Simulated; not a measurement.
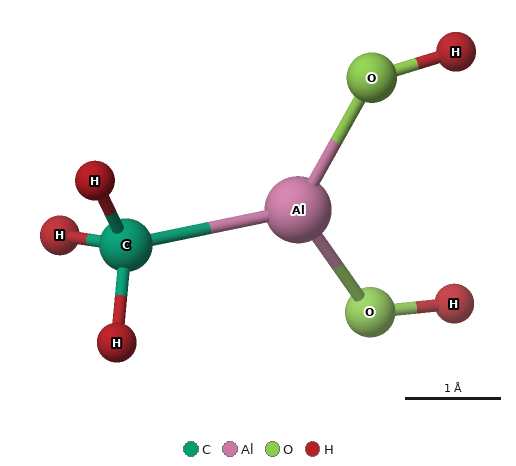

**Figure 1.** The structure as given in the input (ball-and-stick view, seen at an oblique angle). Sticks mark near contacts. Bond lengths as drawn: Al–C 1.93 Å, Al–O 1.70 Å, C–H 1.09 Å and H–O 0.95 Å.

**Geometry relaxation, with input and output: CH₅AlO₂ (part 1 of 2)**

CH₅AlO₂, SMILES C[Al](O)O, computed with CCSDT/MINI, RHF, sfX2C.

The geometry comes from this level: PBE0-D4/def2-TZVP.

### Input
```yaml
crystal:
  periodic: [false, false, false]
  atoms:
    - {symbol: C, position_ang: [-0.025110, 1.109820, -1.034090]}
    - {symbol: Al, position_ang: [-0.001290, -0.302910, 0.285630]}
    - {symbol: O, position_ang: [0.957740, -1.672870, -0.006720]}
    - {symbol: O, position_ang: [-0.933740, -0.131550, 1.694140]}
    - {symbol: H, position_ang: [-0.226970, 0.712350, -2.032300]}
    - {symbol: H, position_ang: [-0.780650, 1.863510, -0.803740]}
    - {symbol: H, position_ang: [0.945840, 1.611200, -1.084700]}
    - {symbol: H, position_ang: [1.048330, -2.422320, 0.577320]}
    - {symbol: H, position_ang: [-0.984140, -0.767250, 2.404460]}
basis:
  gaussian: {orbitals: MINI.json}
magnetization: {spin_polarized: false}
hamiltonian: {pseudopotentials: {relativity: scalar}}
correlation: {method: ccsdt, electrons: outside_noble_gas}
relax: {max_steps: 60}
```

Command:
```bash
dft run in.yaml --threads 1 --pin off --max-ram 3480MiB --events-out events.jsonl --progress --plain --runs-dir runs
```

### The program's output
```
The last accepted step is kept in runs//last_step.txt (removed where the run ends without a failure and the disk answers)
Functional definition: HF
  name "HF"
  exchange = exact_x
  correlation = 0
596 factors; integrals over basis functions are off by at most 1.5e-8 eV
mean field evaluation 1: about -11705.6662 eV, gradient 2.7e1 eV
mean field evaluation 2: about -11705.7008 eV, gradient 2.7e1 eV
mean field evaluation 4: about -11708.6235 eV, gradient 1.3e0 eV
mean field evaluation 8: about -11708.6323 eV, gradient 3.1e-2 eV
mean field evaluation 16: about -11708.5938 eV, gradient 2.1e-1 eV
mean field -11708.63231806 eV, -430.2843012928 hartree, gradient 2.3e-6 eV, S^2 0.000000; 0 other end points of the search recorded, 0 dependent functions left out
8 core orbitals not correlated: weight in the atoms' cores, before any rotation towards them, 1.000 or more for the frozen orbitals, at most 0.000 for the correlated occupied ones
reference -11708.63231806 eV, -430.2843012928 hartree; 12, 12 occupied and 9, 9 virtual orbitals, 596 factors
second order -3.88867376 eV of doubles, -0.00000000 eV of singles
cycle   1  -4.24317992 eV  change   -3.5e-1 eV  update   1.2e-1
cycle   2  -4.63531010 eV  change   -3.9e-1 eV  update   6.2e-2
cycle   3  -4.83130716 eV  change   -2.0e-1 eV  update   3.1e-2
cycle   4  -4.84465107 eV  change   -1.3e-2 eV  update   7.7e-3
cycle   5  -4.84150844 eV  change    3.1e-3 eV  update   4.3e-3
cycle   6  -4.83996571 eV  change    1.5e-3 eV  update   1.4e-3
cycle   7  -4.84019227 eV  change   -2.3e-4 eV  update   4.7e-4
cycle   8  -4.84019671 eV  change   -4.4e-6 eV  update   1.8e-4
cycle   9  -4.84017231 eV  change    2.4e-5 eV  update   6.5e-5
cycle  10  -4.84018238 eV  change   -1.0e-5 eV  update   2.6e-5
cycle  11  -4.84018346 eV  change   -1.1e-6 eV  update   1.1e-5
cycle  12  -4.84018619 eV  change   -2.7e-6 eV  update   3.9e-6
cycle  13  -4.84018715 eV  change   -9.7e-7 eV  update   1.7e-6
the calculation of the forces begins
relax step   1: F+E_penalty+E_count = -11713.47250521 eV  Δ(F+E_penalty+E_count) = +0.000e0 eV  max|allowed force component| = 4.987e0 eV/Å  Δτ_max = 0.0000 Å  (51 SCF iters, accepted)
these checks for a lower state are left out or cut short: starts, cluster_reference, orbital_swaps, neighbouring_geometries, increment
596 factors; integrals over basis functions are off by at most 1.5e-8 eV
mean field -11709.29849285 eV, -430.3087827646 hartree, gradient 1.9e-6 eV, S^2 0.000000; 0 other end points of the search recorded, 0 dependent functions left out
8 core orbitals not correlated: weight in the atoms' cores, before any rotation towards them, 1.000 or more for the frozen orbitals, at most 0.000 for the correlated occupied ones
reference -11709.29849285 eV, -430.3087827646 hartree; 12, 12 occupied and 9, 9 virtual orbitals, 596 factors
second order -4.25304404 eV of doubles, -0.00000000 eV of singles
cycle   1  -4.66057932 eV  change   -4.1e-1 eV  update   1.3e-1
cycle   2  -5.09937304 eV  change   -4.4e-1 eV  update   6.8e-2
cycle   3  -5.33162628 eV  change   -2.3e-1 eV  update   3.4e-2
cycle   4  -5.34789426 eV  change   -1.6e-2 eV  update   8.6e-3
cycle   5  -5.34573405 eV  change    2.2e-3 eV  update   4.9e-3
cycle   6  -5.34411517 eV  change    1.6e-3 eV  update   1.7e-3
cycle   7  -5.34443571 eV  change   -3.2e-4 eV  update   5.8e-4
cycle   8  -5.34441018 eV  change    2.6e-5 eV  update   2.4e-4
cycle   9  -5.34433283 eV  change    7.7e-5 eV  update   9.4e-5
cycle  10  -5.34434602 eV  change   -1.3e-5 eV  update   4.0e-5
cycle  11  -5.34434402 eV  change    2.0e-6 eV  update   1.8e-5
cycle  12  -5.34435003 eV  change   -6.0e-6 eV  update   6.5e-6
cycle  13  -5.34435288 eV  change   -2.8e-6 eV  update   3.1e-6
cycle  14  -5.34435382 eV  change   -9.4e-7 eV  update   1.3e-6
the calculation of the forces begins
relax step   2: F+E_penalty+E_count = -11714.64284666 eV  Δ(F+E_penalty+E_count) = -1.170e0 eV  max|allowed force component| = 7.815e-1 eV/Å  Δτ_max = 0.1097 Å  (41 SCF iters, accepted)
these checks for a lower state are left out or cut short: starts, cluster_reference, orbital_swaps, neighbouring_geometries, increment
596 factors; integrals over basis functions are off by at most 1.5e-8 eV
mean field evaluation 32: about -11709.2105 eV, gradient 1.2e-1 eV
mean field -11709.21058067 eV, -430.3055520516 hartree, gradient 2.4e-6 eV, S^2 0.000000; 0 other end points of the search recorded, 0 dependent functions left out
8 core orbitals not correlated: weight in the atoms' cores, before any rotation towards them, 1.000 or more for the frozen orbitals, at most 0.000 for the correlated occupied ones
reference -11709.21058067 eV, -430.3055520516 hartree; 12, 12 occupied and 9, 9 virtual orbitals, 596 factors
second order -4.36661356 eV of doubles, -0.00000000 eV of singles
cycle   1  -4.78722980 eV  change   -4.2e-1 eV  update   1.3e-1
cycle   2  -5.24225592 eV  change   -4.6e-1 eV  update   7.0e-2
cycle   3  -5.48870054 eV  change   -2.5e-1 eV  update   3.5e-2
cycle   4  -5.50632318 eV  change   -1.8e-2 eV  update   9.0e-3
cycle   5  -5.50453725 eV  change    1.8e-3 eV  update   5.1e-3
cycle   6  -5.50291697 eV  change    1.6e-3 eV  update   1.8e-3
cycle   7  -5.50330557 eV  change   -3.9e-4 eV  update   6.4e-4
cycle   8  -5.50327061 eV  change    3.5e-5 eV  update   2.7e-4
cycle   9  -5.50316915 eV  change    1.0e-4 eV  update   1.1e-4
cycle  10  -5.50318386 eV  change   -1.5e-5 eV  update   4.7e-5
cycle  11  -5.50318037 eV  change    3.5e-6 eV  update   2.1e-5
cycle  12  -5.50318821 eV  change   -7.8e-6 eV  update   7.7e-6
cycle  13  -5.50319179 eV  change   -3.6e-6 eV  update   3.8e-6
cycle  14  -5.50319306 eV  change   -1.3e-6 eV  update   1.6e-6
the calculation of the forces begins
relax step   3: F+E_penalty+E_count = -11714.71377373 eV  Δ(F+E_penalty+E_count) = -7.093e-2 eV  max|allowed force component| = 8.682e-2 eV/Å  Δτ_max = 0.0569 Å  (35 SCF iters, accepted)
these checks for a lower state are left out or cut short: starts, cluster_reference, orbital_swaps, neighbouring_geometries, increment
596 factors; integrals over basis functions are off by at most 1.5e-8 eV
mean field -11709.18837293 eV, -430.3047359322 hartree, gradient 2.0e-6 eV, S^2 0.000000; 0 other end points of the search recorded, 0 dependent functions left out
8 core orbitals not correlated: weight in the atoms' cores, before any rotation towards them, 1.000 or more for the frozen orbitals, at most 0.000 for the correlated occupied ones
reference -11709.18837293 eV, -430.3047359322 hartree; 12, 12 occupied and 9, 9 virtual orbitals, 596 factors
second order -4.38379803 eV of doubles, -0.00000000 eV of singles
cycle   1  -4.80522326 eV  change   -4.2e-1 eV  update   1.3e-1
cycle   2  -5.26345192 eV  change   -4.6e-1 eV  update   7.1e-2
cycle   3  -5.51251554 eV  change   -2.5e-1 eV  update   3.6e-2
cycle   4  -5.53043864 eV  change   -1.8e-2 eV  update   9.1e-3
cycle   5  -5.52867704 eV  change    1.8e-3 eV  update   5.2e-3
cycle   6  -5.52705526 eV  change    1.6e-3 eV  update   1.8e-3
cycle   7  -5.52746122 eV  change   -4.1e-4 eV  update   6.5e-4
cycle   8  -5.52742333 eV  change    3.8e-5 eV  update   2.7e-4
cycle   9  -5.52731809 eV  change    1.1e-4 eV  update   1.1e-4
cycle  10  -5.52733282 eV  change   -1.5e-5 eV  update   4.8e-5
cycle  11  -5.52732910 eV  change    3.7e-6 eV  update   2.2e-5
cycle  12  -5.52733726 eV  change   -8.2e-6 eV  update   7.9e-6
cycle  13  -5.52734102 eV  change   -3.8e-6 eV  update   3.9e-6
cycle  14  -5.52734238 eV  change   -1.4e-6 eV  update   1.6e-6
the calculation of the forces begins
relax step   4: F+E_penalty+E_count = -11714.71571530 eV  Δ(F+E_penalty+E_count) = -1.942e-3 eV  max|allowed force component| = 2.318e-2 eV/Å  Δτ_max = 0.0198 Å  (36 SCF iters, accepted)
these checks for a lower state are left out or cut short: starts, cluster_reference, orbital_swaps, neighbouring_geometries, increment
596 factors; integrals over basis functions are off by at most 1.5e-8 eV
mean field -11709.18707103 eV, -430.3046880885 hartree, gradient 2.0e-6 eV, S^2 0.000000; 0 other end points of the search recorded, 0 dependent functions left out
8 core orbitals not correlated: weight in the atoms' cores, before any rotation towards them, 1.000 or more for the frozen orbitals, at most 0.000 for the correlated occupied ones
reference -11709.18707103 eV, -430.3046880885 hartree; 12, 12 occupied and 9, 9 virtual orbitals, 596 factors
second order -4.38517348 eV of doubles, -0.00000000 eV of singles
cycle   1  -4.80584843 eV  change   -4.2e-1 eV  update   1.3e-1
cycle   2  -5.26458385 eV  change   -4.6e-1 eV  update   7.1e-2
cycle   3  -5.51399082 eV  change   -2.5e-1 eV  update   3.6e-2
cycle   4  -5.53196506 eV  change   -1.8e-2 eV  update   9.1e-3
cycle   5  -5.53019176 eV  change    1.8e-3 eV  update   5.2e-3
cycle   6  -5.52856709 eV  change    1.6e-3 eV  update   1.8e-3
cycle   7  -5.52897883 eV  change   -4.1e-4 eV  update   6.5e-4
cycle   8  -5.52894082 eV  change    3.8e-5 eV  update   2.7e-4
cycle   9  -5.52883501 eV  change    1.1e-4 eV  update   1.1e-4
cycle  10  -5.52884964 eV  change   -1.5e-5 eV  update   4.8e-5
cycle  11  -5.52884616 eV  change    3.5e-6 eV  update   2.2e-5
cycle  12  -5.52885433 eV  change   -8.2e-6 eV  update   8.0e-6
cycle  13  -5.52885823 eV  change   -3.9e-6 eV  update   3.9e-6
cycle  14  -5.52885951 eV  change   -1.3e-6 eV  update   1.6e-6
the calculation of the forces begins
relax step   5: F+E_penalty+E_count = -11714.71593054 eV  Δ(F+E_penalty+E_count) = -2.152e-4 eV  max|allowed force component| = 1.603e-2 eV/Å  Δτ_max = 0.0084 Å  (36 SCF iters, accepted)
these checks for a lower state are left out or cut short: starts, cluster_reference, orbital_swaps, neighbouring_geometries, increment
596 factors; integrals over basis functions are off by at most 1.5e-8 eV
mean field -11709.19240920 eV, -430.3048842626 hartree, gradient 2.0e-6 eV, S^2 0.000000; 0 other end points of the search recorded, 0 dependent functions left out
8 core orbitals not correlated: weight in the atoms' cores, before any rotation towards them, 1.000 or more for the frozen orbitals, at most 0.000 for the correlated occupied ones
reference -11709.19240920 eV, -430.3048842626 hartree; 12, 12 occupied and 9, 9 virtual orbitals, 596 factors
second order -4.38177804 eV of doubles, -0.00000000 eV of singles
cycle   1  -4.80146515 eV  change   -4.2e-1 eV  update   1.3e-1
cycle   2  -5.25991735 eV  change   -4.6e-1 eV  update   7.1e-2
cycle   3  -5.50888475 eV  change   -2.5e-1 eV  update   3.6e-2
cycle   4  -5.52677488 eV  change   -1.8e-2 eV  update   9.1e-3
cycle   5  -5.52498667 eV  change    1.8e-3 eV  update   5.2e-3
cycle   6  -5.52336633 eV  change    1.6e-3 eV  update   1.8e-3
cycle   7  -5.52377799 eV  change   -4.1e-4 eV  update   6.5e-4
cycle   8  -5.52373991 eV  change    3.8e-5 eV  update   2.7e-4
cycle   9  -5.52363482 eV  change    1.1e-4 eV  update   1.1e-4
cycle  10  -5.52364934 eV  change   -1.5e-5 eV  update   4.8e-5
cycle  11  -5.52364587 eV  change    3.5e-6 eV  update   2.2e-5
cycle  12  -5.52365404 eV  change   -8.2e-6 eV  update   7.9e-6
cycle  13  -5.52365787 eV  change   -3.8e-6 eV  update   3.9e-6
cycle  14  -5.52365922 eV  change   -1.4e-6 eV  update   1.6e-6
the calculation of the forces begins
mean field evaluation 64: about -11709.1456 eV, gradient 1.2e-1 eV
```

Cost: the run behind this (9 atoms in its input) needed 31 s on one thread of Arm Neoverse V2. The host was shared, so the time is rough. The program was a development build.
